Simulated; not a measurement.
## AlBNH10 (charge −1): single-point calculation

- system: AlBNH10, charge −1
- method: BLYP/6-31G*, RKS

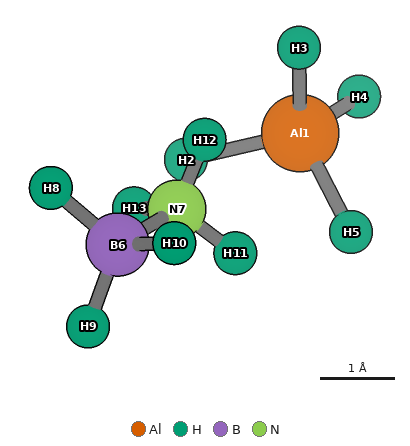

Fig. 1: The structure (ball-and-stick view, seen at a tilt; atoms are numbered from 1 in the order of the input). Sticks mark near contacts.

Input:
```yaml
basis:
  gaussian: {orbitals: "6-31G*"}
crystal:
  periodic: [false, false, false]
  atoms:
    - {symbol: Al, position_ang: [0.025190, -1.893080, -1.405510]}
    - {symbol: H, position_ang: [1.419960, -1.781610, -0.557350]}
    - {symbol: H, position_ang: [-1.213570, -1.971080, -0.338640]}
    - {symbol: H, position_ang: [0.036380, -3.176480, -2.352610]}
    - {symbol: H, position_ang: [-0.144290, -0.522220, -2.282240]}
    - {symbol: B, position_ang: [-0.034670, 2.077400, 1.547370]}
    - {symbol: N, position_ang: [-0.003700, 0.789660, 0.580580]}
    - {symbol: H, position_ang: [0.074000, 1.682560, 2.675950]}
    - {symbol: H, position_ang: [0.887460, 2.781640, 1.239010]}
    - {symbol: H, position_ang: [-1.084810, 2.631670, 1.375670]}
    - {symbol: H, position_ang: [-0.093320, 1.032400, -0.404010]}
    - {symbol: H, position_ang: [-0.756050, 0.131220, 0.774530]}
    - {symbol: H, position_ang: [0.860430, 0.257050, 0.660880]}
total_charge: -1
hamiltonian: {xc: {name: BLYP}}
```

Hardware: 1 thread of Intel Xeon @ 2.50GHz (Skylake/Cascade Lake), 189 GiB of memory available, shared host.

Run as:
```bash
dft run in.yaml --threads 1 --pin off --max-ram 2610MiB --events-out events.jsonl --progress --plain --runs-dir runs
```

The program's output:
```
Functional definition: BLYP
  name "BLYP"
  parameter beta = 0.0042
  parameter a = 0.04918
  parameter b = 0.132
  parameter c = 0.2533
  parameter d = 0.349
  exchange = b88_x(beta = beta)
  correlation = lyp_c(a = a, b = b, c = c, d = d)
993 factors; their error is unknown
mean field evaluation 1: about -8921.5846 eV, gradient 3.0e1 eV
mean field evaluation 2: about -8922.4089 eV, gradient 3.0e1 eV
mean field evaluation 4: about -8924.8393 eV, gradient 1.8e0 eV
mean field evaluation 8: about -8924.8526 eV, gradient 5.6e-2 eV
mean field evaluation 16: about -8924.8126 eV, gradient 3.5e-5 eV
mean field -8924.81264391 eV, -327.9808152083 hartree, gradient 3.5e-5 eV, S^2 0.000000; 0 other end points of the search recorded, 0 dependent functions left out
reference -8924.81308066 eV, -327.9808312586 hartree; 18, 18 occupied and 51, 51 virtual orbitals, 993 factors
Total energy: -8924.81308066 eV, -327.9808312586 hartree
```

Key numbers:

| quantity | value |
| --- | --- |
| outcome | converged |
| total energy | −327.980831 hartree |
| basis functions | 69 |
| SCF solution under orbital rotations | stable |
| wall time | 3.3 s |
| peak memory | 0.11 GiB |
